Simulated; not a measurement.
# Simulated STM of Rh(531), part 2 of 3

What would an STM show on Rh(531) at several biases?

Plane-wave DFT, PBE, built-in PAW (the session's first sound run).

So far, work function, upper face (eV): step 2 (relaxation) 4.53.

## Step 3: Band densities for the images

This step: plane-wave DFT, PBE, built-in PAW; Tersoff-Hamann images.

In the Tersoff-Hamann model the current follows the density of the states between the Fermi level and the bias, at the tip's place. That density is a faint tail, so the mesh is dense, empty bands are added and converged tightly, and narrow windows give the spectrum.

Input file input.yaml:

```yaml
crystal:
  lattice:
    - [4.65403051, 0.0, 0.0]
    - [-0.77567175, 4.58893597, 0.0]
    - [0.0, 0.0, 23.4231723359]
  atoms:
    - { symbol: Rh, position: [0.77142857, 0.62857143, 0.3628885054] }
    - { symbol: Rh, position: [0.02857143, 0.17142857, 0.3903108043] }
    - { symbol: Rh, position: [0.28571429, 0.71428571, 0.4177331032] }
    - { symbol: Rh, position: [0.5415044434, 0.2505453915, 0.4411363] }
    - { symbol: Rh, position: [0.798567792, 0.794987455, 0.4693520875] }
    - { symbol: Rh, position: [0.0573227815, 0.3408365022, 0.4983968514] }
    - { symbol: Rh, position: [0.3173344782, 0.8887651957, 0.5264813997] }
    - { symbol: Rh, position: [0.5757891403, 0.4346655793, 0.5547091637] }
    - { symbol: Rh, position: [0.8292168652, 0.9698182878, 0.5812658976] }
    - { symbol: Rh, position: [0.0894353374, 0.513474373, 0.6062175337] }
    - { symbol: Rh, position: [0.3418107666, 0.0552181631, 0.6309400311] }
kpoints:
  mp_grid: { grid: [14, 14, 1] }
hamiltonian:
  xc: pbe
scf:
  occupations: { method: fermi_dirac, width: 0.05 }
  convergence: { dr2_threshold: 1.0e-09 }
  n_extra_bands: 23
efield:
  axis: 3
  dipole_correction: true
  ramp_position: 0.97
  ramp_width: 0.06
output:
  band_densities:
    - { e_range: [-0.05, 0] }
    - { e_range: [-0.4, 0] }
    - { e_range: [-1.2, 0] }
    - { e_range: [0, 0.05] }
    - { e_range: [0, 0.4] }
    - { e_range: [0, 1.2] }
    - { e_range: [-2.0, -1.8] }
    - { e_range: [-1.8, -1.6] }
    - { e_range: [-1.6, -1.4] }
    - { e_range: [-1.4, -1.2] }
    - { e_range: [-1.2, -1.0] }
    - { e_range: [-1.0, -0.8] }
    - { e_range: [-0.8, -0.6] }
    - { e_range: [-0.6, -0.4] }
    - { e_range: [-0.4, -0.2] }
    - { e_range: [-0.2, 0.0] }
    - { e_range: [0.0, 0.2] }
    - { e_range: [0.2, 0.4] }
    - { e_range: [0.4, 0.6] }
    - { e_range: [0.6, 0.8] }
    - { e_range: [0.8, 1.0] }
    - { e_range: [1.0, 1.2] }
    - { e_range: [1.2, 1.4] }
    - { e_range: [1.4, 1.6] }
    - { e_range: [1.6, 1.8] }
    - { e_range: [1.8, 2.0] }
  band_residual_tolerance: 0.0001
  dos: { projected: true, e_range: [-5, 4] }
  write_potential: true
  write_density: true
  volumetric_format: npy
```

The run is started by

```sh
$ dft run input.yaml --threads 4 --pin off --max-ram 6144MiB --backend cpu --events-out ev --progress --plain --runs-dir out
```

Numbers of over 12 decimals in the logs are rounded to 6 here.

Output:

```text
[...]
Crystal: 11 atoms, lattice volume = 500.250 Å³
Basis set: ecut = 420 eV, 9759 PW (Γ)
Bands: 117, of which v1, the nominal top of the filled ones, is band 94 counted from 1 (93 counted from 0)
Symmetry: 1 space group operations
[...]
k-points: 100 of 196 (time reversal used)
[...]
SCF iter   1: F=—  HF=-70425.086909 eV  |F-HF|=—  |Δ(HF+E_count)|=         —  Δρ=7.84e-3  dr2=3.82e-1  ethr=1.77e-3  p=-0.009 e·Å  D=-3.21e-3 V/Å  ΔV_dip=0.08 eV  dr2_dipole=6.04e-3  V_vac-E_F(+/−)=4.47/4.39 eV  ⟨swp⟩=8.5  Hψ=54741  notcnv=0  defer=430
[...]
SCF iter  11: F=-70425.069076 eV  HF=-70425.069076 eV  |F-HF|=1.50e-9  |Δ(HF+E_count)|=   2.85e-9  Δρ=2.68e-7  dr2=4.58e-10  ethr=1.00e-12  p=-0.008 e·Å  D=-2.96e-3 V/Å  ΔV_dip=0.07 eV  dr2_dipole=2.52e-14  V_vac-E_F(+/−)=4.52/4.45 eV  ⟨swp⟩=20.8  Hψ=43972  notcnv=0
SCF 1 converged in 11 iterations: F = -70425.069076 eV  dr2 = 4.58e-10
[...]
NSCF: frozen V_eff on 2 k-points
efield: sawtooth ramp at fractional position 0.9700 (kept from the solve that this one continues, or follows in the run), width 0.0600; the density the first Hamiltonian is built on has a dipole p = -0.008 e·Å; the dipole correction subtracts the counter field D = -2.96e-3 V/Å, which shifts the + side's vacuum level by +0.07 eV against the − side's; the planar-averaged density in the ramp window peaks in size at 3.9e-6 e/Å³
WARN: The output density's exchange-correlation potential varies sharply where the density is thin. Do not read a vacuum level from v_tot or v_xc, or from such a field of the output density. On a cell that repeats whose density bears no net charge and no dipole along the vacuum's axis use v_es (v_loc + v_h of the components); under efield.dipole_correction with no amplitude use v_es + v_field, which holds any externa [...]
SCF converged after 11 iterations
Free energy (F): -70425.069076 eV
[...]
Internal energy: -70424.910861 eV  (E = F + TS)
E sigma→0 (E₀):  -70424.989969 eV
Entropy (-TS):   -0.158215 eV (-14.383 meV/atom)
Fermi energy:    3.622270 eV
Dipole field:    D = -0.002960 V/Å  (p = -0.008182 e·Å, saw-weighted, corrected)
Work function:   Φ+ = 4.5206 eV   Φ− = 4.4512 eV
[...]
--- Band table (eV; the first three rows and the last of 100) ---
  k-point 0: bands = [... 90 lower, 3.1913, 3.2453, 3.3338, 3.5142, 3.6295, 3.7832, 3.8769, 3.9670, ... 19 higher]
  k-point 1: bands = [... 90 lower, 3.1276, 3.2114, 3.4304, 3.5437, 3.6487, 3.7600, 3.8718, 3.9191, ... 19 higher]
  k-point 2: bands = [... 90 lower, 3.1282, 3.2625, 3.4693, 3.5367, 3.7034, 3.8073, 3.8620, 3.9399, ... 19 higher]
  k-point 99: bands = [... 90 lower, 3.6832, 3.7709, 3.8776, 3.9359, 3.9506, 3.9754, 4.0490, 4.1188, ... 19 higher]
--- Band densities, each state counted as filled ---
  window                                       electrons  max residual (eV)  cut levels
  e_range: [-0.05, 0]                           0.775510             4.4e-6           0
  e_range: [-0.4, 0]                            7.775510             4.4e-6           0
  e_range: [-1.2, 0]                           22.132653             4.4e-6           0
  e_range: [0, 0.05]                            0.887755             9.3e-6           0
  e_range: [0, 0.4]                             9.153061             3.5e-5           0
  e_range: [0, 1.2]                            18.285714             4.9e-5           0
  e_range: [-2, -1.8]                           3.765306             2.6e-6           0
  e_range: [-1.8, -1.6]                         3.561224             2.7e-6           0
  e_range: [-1.6, -1.4]                         3.224490             2.6e-6           0
  e_range: [-1.4, -1.2]                         3.591837             2.7e-6           0
  e_range: [-1.2, -1]                           3.632653             2.6e-6           0
  e_range: [-1, -0.8]                           3.530612             2.7e-6           0
  e_range: [-0.8, -0.6]                         3.928571             2.7e-6           0
  e_range: [-0.6, -0.4]                         3.265306             2.6e-6           0
  e_range: [-0.4, -0.2]                         4.214286             2.7e-6           0
  e_range: [-0.2, 0]                            3.561224             4.4e-6           0
  e_range: [0, 0.2]                             4.500000             2.5e-5           0
  e_range: [0.2, 0.4]                           4.653061             3.5e-5           0
  e_range: [0.4, 0.6]                           3.448980             4.8e-5           0
  e_range: [0.6, 0.8]                           3.714286             4.9e-5           0
  e_range: [0.8, 1]                             1.336735             4.0e-5           0
  e_range: [1, 1.2]                             0.632653             3.3e-5           0
  e_range: [1.2, 1.4]                           0.673469             3.3e-5           0
  e_range: [1.4, 1.6]                           0.459184             2.3e-5           0
  e_range: [1.6, 1.8]                           0.418367             2.2e-5           0
  e_range: [1.8, 2]                             0.795918             3.2e-5           0
```

Wall time 5.6 min (4 threads of Arm Neoverse V1, shared host); peak memory 5.5 GiB; 22 min of CPU time.

Numbers from this step:

```yaml
energy_at_zero_smearing: -70424.9900 eV
work_function_upper_face: 4.521 eV
work_function_lower_face: 4.451 eV
dipole_along_the_normal: -0.008182 e·Å
decay_constant_at_minus_0p05_v: 1.209 Å⁻¹
decay_constant_at_minus_0p4_v: 1.204 Å⁻¹
decay_constant_at_minus_1p2_v: 1.222 Å⁻¹
decay_constant_at_plus_0p05_v: 1.192 Å⁻¹
decay_constant_at_plus_0p4_v: 1.101 Å⁻¹
decay_constant_at_plus_1p2_v: 1.076 Å⁻¹
step_between_the_vacuum_levels: 0.06933 eV
```

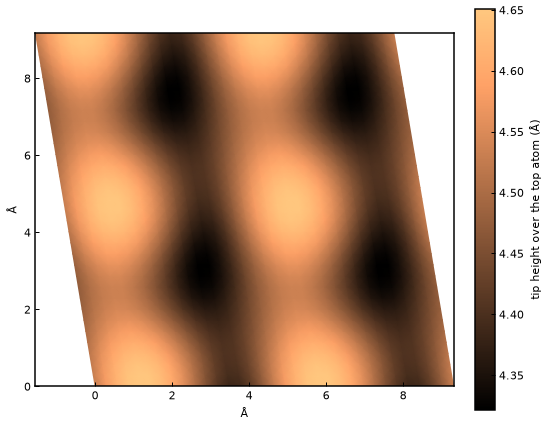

Tip height over the top atom over a1 and a2. Constant current at the density 2.667e-07 e/Å^3, sample bias +0.05 V. The cell is repeated, with its origin at the lower left corner.

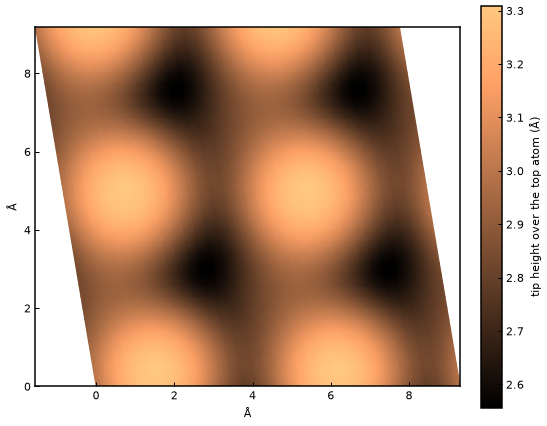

Tip height over the top atom over a1 and a2. Constant current at the density 4.292e-04 e/Å^3, sample bias +1.2 V. The cell is repeated, with its origin at the lower left corner.

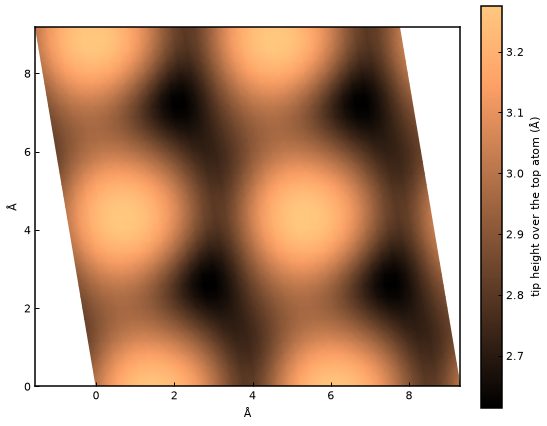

Tip height over the top atom over a1 and a2. Constant current at the density 8.510e-05 e/Å^3, sample bias -0.4 V. The cell is repeated, with its origin at the lower left corner.

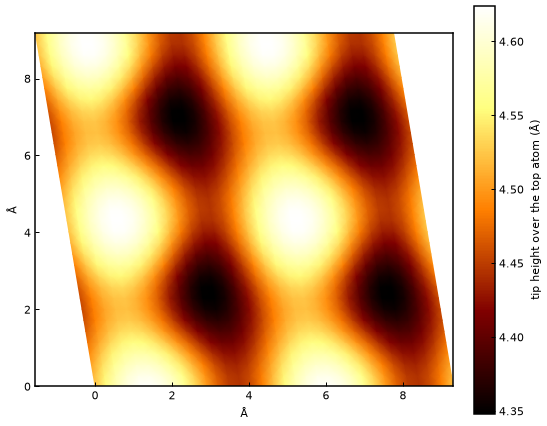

Tip height over the top atom over a1 and a2. Constant current at the density 5.038e-06 e/Å^3, sample bias -1.2 V. The cell is repeated, with its origin at the lower left corner.

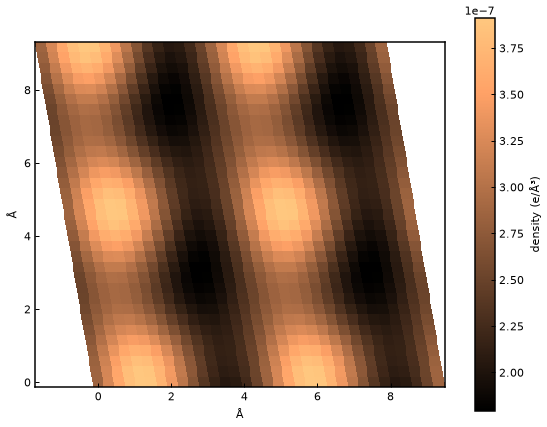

Density over a1 and a2. Constant height 4.5 Å over the top atom, sample bias +0.05 V. The cell is repeated, with its origin at the lower left corner.

Local density of states 4 A over the top atom against energy, zero at the Fermi level; values in e/(Å³ eV):

| energy (eV) | mean over the cell | over Rh (atom 11) |
| --- | --- | --- |
| -1.90 | 2.6e-6 | 3.1e-6 |
| -1.70 | 4.3e-6 | 5.6e-6 |
| -1.50 | 5.0e-6 | 7.4e-6 |
| -1.30 | 9.3e-6 | 1.3e-5 |
| -1.10 | 8.9e-6 | 1.2e-5 |
| -0.90 | 1.1e-5 | 1.5e-5 |
| -0.70 | 1.4e-5 | 1.8e-5 |
| -0.50 | 1.3e-5 | 1.7e-5 |
| -0.30 | 2.0e-5 | 2.9e-5 |
| -0.10 | 1.9e-5 | 3.1e-5 |
| -0.03 | 1.5e-5 | 2.3e-5 |
| 0.03 | 1.8e-5 | 2.7e-5 |
| 0.10 | 3.5e-5 | 5.2e-5 |
| 0.30 | 6.2e-5 | 1.0e-4 |
| 0.50 | 5.5e-5 | 9.8e-5 |
| 0.70 | 4.4e-5 | 7.2e-5 |
| 0.90 | 3.5e-5 | 5.6e-5 |
| 1.10 | 2.4e-5 | 3.8e-5 |
| 1.30 | 3.5e-5 | 5.4e-5 |
| 1.50 | 2.5e-5 | 3.5e-5 |
| 1.70 | 2.2e-5 | 3.2e-5 |
| 1.90 | 2.3e-4 | 2.9e-4 |

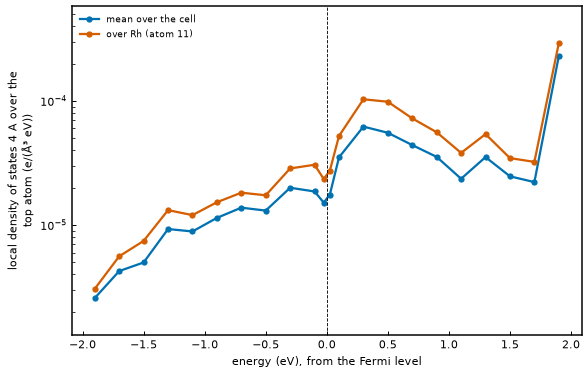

Local density of states 4 A over the top atom, plotted against energy.

States from -1.2 to 0 eV. Planar mean of the window's density against height over the top atom:

| height over the top atom (Å) | planar mean of the window's density (e/Å³) |
| --- | --- |
| 1.50 | 0.00757 |
| 1.75 | 0.00410 |
| 2.00 | 0.00222 |
| 2.25 | 0.00120 |
| 2.50 | 6.6e-4 |
| 2.75 | 3.6e-4 |
| 3.00 | 2.0e-4 |
| 3.25 | 1.1e-4 |
| 3.50 | 5.8e-5 |
| 3.75 | 3.2e-5 |
| 4.00 | 1.7e-5 |
| 4.25 | 9.3e-6 |
| 4.50 | 5.0e-6 |
| 4.75 | 2.7e-6 |
| 5.00 | 1.5e-6 |
| 5.25 | 8.0e-7 |
| 5.50 | 4.3e-7 |
| 5.75 | 2.4e-7 |
| 6.00 | 1.3e-7 |
| 6.25 | 7.0e-8 |
| 6.50 | 3.8e-8 |
| 6.75 | 2.1e-8 |
| 7.00 | 1.1e-8 |

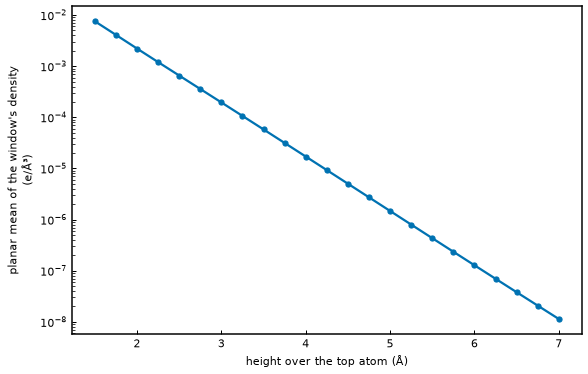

Planar mean of the window's density, plotted against height over the top atom.

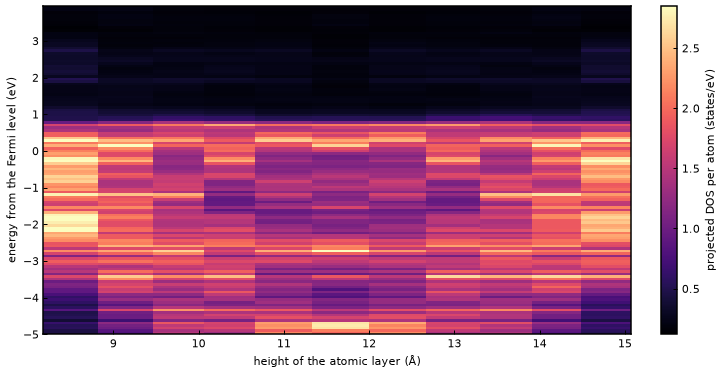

Projected DOS per atom over height of the atomic layer and energy from the Fermi level. Layers: Rh Rh Rh Rh Rh Rh Rh Rh Rh Rh Rh from below.

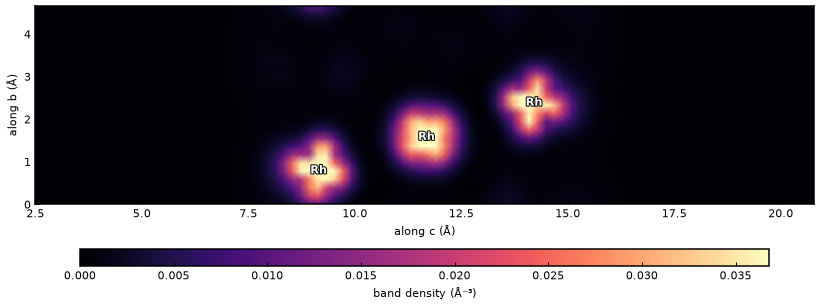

Band density in the cb plane at fractional x = 0.057, with atoms of Rh within 0.2 Å of it. The far vacuum is left out of the map.

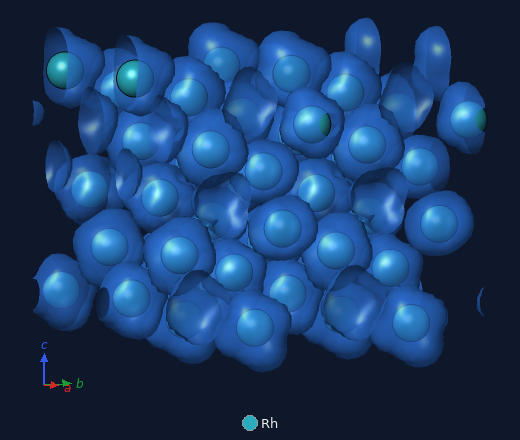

Surface of band density = 0.0064 Å⁻³, which holds about 70 % of the integral of its size. 2×2×1 cells are drawn.

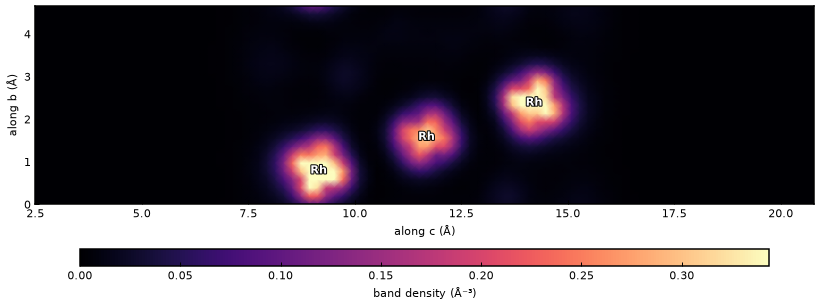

Band density in the cb plane at fractional x = 0.057, with atoms of Rh within 0.2 Å of it. The far vacuum is left out of the map.

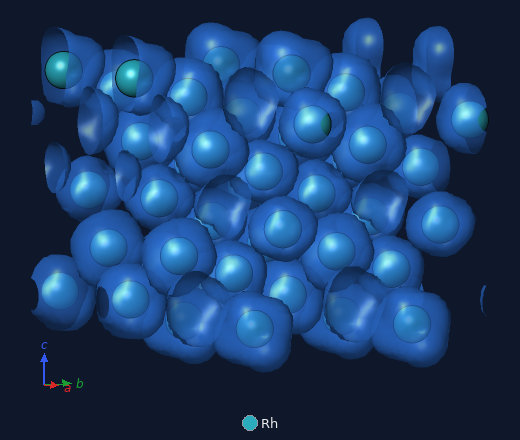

Surface of band density = 0.062 Å⁻³, which holds about 70 % of the integral of its size. 2×2×1 cells are drawn.

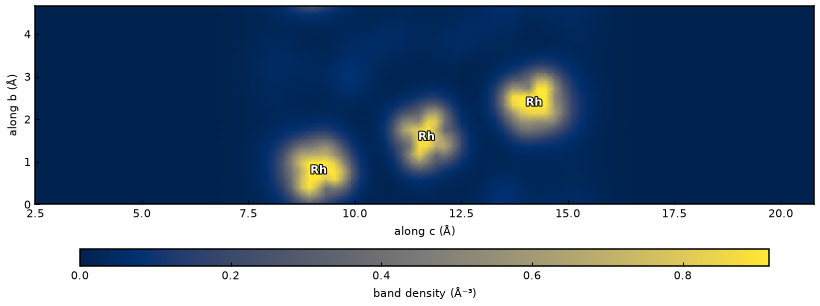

Band density in the cb plane at fractional x = 0.057, with atoms of Rh within 0.2 Å of it. The far vacuum is left out of the map.

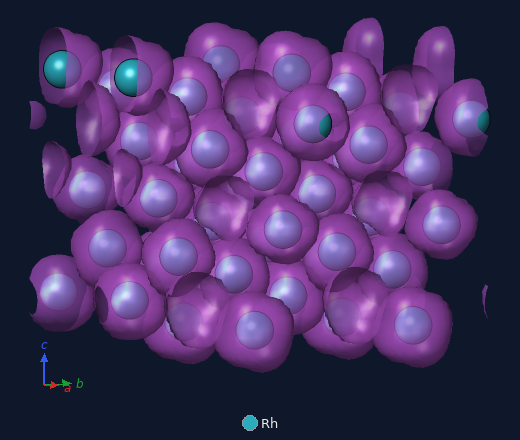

Surface of band density = 0.16 Å⁻³, which holds about 70 % of the integral of its size. 2×2×1 cells are drawn.

By hand: a state at energy E under a flat barrier decays with κ = 0.512 √(barrier in eV) Å⁻¹. For the window at +0.05 V the mean barrier is 4.52 − (+0.03) = 4.50 eV, so κ = 1.09 Å⁻¹ for states at the zone centre; the fit gives 1.19 Å⁻¹. It is larger, as for states with momentum along the surface, which decay faster.

Over the biases and setpoints the corrugation runs from 0.28 to 0.77 Å.

## Step 4: A changed input

A run with a changed input: it repeats the earlier run that gave the images with kpoints.mp_grid.grid from [14, 14, 1] to [4, 4, 1]; its output block differs too.

input.yaml, the sections that differ from step 3:

```yaml
kpoints:
  mp_grid: { grid: [4, 4, 1] }
output:
  band_densities: [{ e_range: [-0.4, 0] }, { e_range: [0, 0.4] }]
  write_potential: true
  write_density: true
  volumetric_format: npy
# crystal, hamiltonian, scf, efield: as in step 3
```

Output:

```text
[...]
Crystal: 11 atoms, lattice volume = 500.250 Å³
Basis set: ecut = 420 eV, 9759 PW (Γ)
Bands: 117, of which v1, the nominal top of the filled ones, is band 94 counted from 1 (93 counted from 0)
Symmetry: 1 space group operations
[...]
k-points: 10 of 16 (time reversal used)
[...]
SCF iter   1: F=—  HF=-70425.151368 eV  |F-HF|=—  |Δ(HF+E_count)|=         —  Δρ=8.37e-3  dr2=4.44e-1  ethr=1.77e-3  p=-0.009 e·Å  D=-3.21e-3 V/Å  ΔV_dip=0.08 eV  dr2_dipole=6.44e-3  V_vac-E_F(+/−)=4.47/4.39 eV  ⟨swp⟩=8.4  Hψ=5204  notcnv=0  defer=49
[...]
SCF iter  11: F=-70425.137504 eV  HF=-70425.137504 eV  |F-HF|=1.41e-9  |Δ(HF+E_count)|=   2.65e-9  Δρ=3.15e-7  dr2=6.93e-10  ethr=1.00e-12  p=-0.008 e·Å  D=-2.76e-3 V/Å  ΔV_dip=0.06 eV  dr2_dipole=5.76e-12  V_vac-E_F(+/−)=4.53/4.46 eV  ⟨swp⟩=16.8  Hψ=4122  notcnv=0
SCF 1 converged in 11 iterations: F = -70425.137504 eV  dr2 = 6.93e-10
[...]
SCF converged after 11 iterations
Free energy (F): -70425.137504 eV
[...]
Internal energy: -70424.982935 eV  (E = F + TS)
E sigma→0 (E₀):  -70425.060220 eV
Entropy (-TS):   -0.154569 eV (-14.052 meV/atom)
Fermi energy:    3.615307 eV
Dipole field:    D = -0.002759 V/Å  (p = -0.007626 e·Å, saw-weighted, corrected)
Work function:   Φ+ = 4.5296 eV   Φ− = 4.4650 eV
[...]
--- Band table (eV; the first three rows and the last of 10) ---
  k-point 0: bands = [... 90 lower, 3.1837, 3.2400, 3.3301, 3.5110, 3.6213, 3.7770, 3.8681, 3.9629, ... 19 higher]
  k-point 1: bands = [... 90 lower, 3.0928, 3.3329, 3.4589, 3.6344, 3.6913, 3.8152, 3.8687, 4.0377, ... 19 higher]
  k-point 2: bands = [... 90 lower, 3.3180, 3.4195, 3.5472, 3.7222, 3.7267, 3.7587, 3.8104, 3.9260, ... 19 higher]
  k-point 9: bands = [... 90 lower, 3.6736, 3.7658, 3.8715, 3.9323, 3.9493, 3.9746, 4.0456, 4.1142, ... 19 higher]
--- Band densities, each state counted as filled ---
  window                                       electrons  max residual (eV)  cut levels
  e_range: [-0.4, 0]                            7.250000             3.9e-6           0
  e_range: [0, 0.4]                             9.125000             3.2e-5           0
```

The job ended after 26 s (4 threads; peak memory 1.5 GiB).

| quantity | this run | earlier run | difference |
| --- | --- | --- | --- |
| work function, upper face (eV) | 4.530 | 4.521 | 0.0090 |
| work function, lower face (eV) | 4.465 | 4.451 | 0.014 |
| dipole along the normal (e·Å) | -0.007626 | -0.008182 | 5.6e-4 |
| decay constant at -0.4 V (Å⁻¹) | 1.200 | 1.204 | -0.0034 |
| corrugation at -0.4 V, setpoint from 3 Å (Å) | 0.7171 | 0.6738 | 0.043 |
| decay constant at +0.4 V (Å⁻¹) | 1.103 | 1.101 | 0.0024 |
| corrugation at +0.4 V, setpoint from 3 Å (Å) | 0.7236 | 0.7449 | -0.021 |

What moves beyond 0.01 in its unit (for the dipole 0.5 % and 5e-5 e·Å, for corrugations under 0.1 Å a tenth of their size): dipole along the normal (+0.000556 e·Å), corrugation at -0.4 V, setpoint from 3 Å (+0.0433 Å), corrugation at +0.4 V, setpoint from 3 Å (-0.0213 Å) and work function, lower face (+0.0137 eV).

The change shows in the results, which are not taken further.

[end of part 2 of 3]

[Logs are printed without paths, hosts, clocks, repeated set-up lines and the standing remarks that a program may print on its own settings, such as how far it seeks lower states.]

[Hosts, paths, dates, database ids (printed as entryN), source tags and the programs' standing remarks are cut or masked in the printed files.]
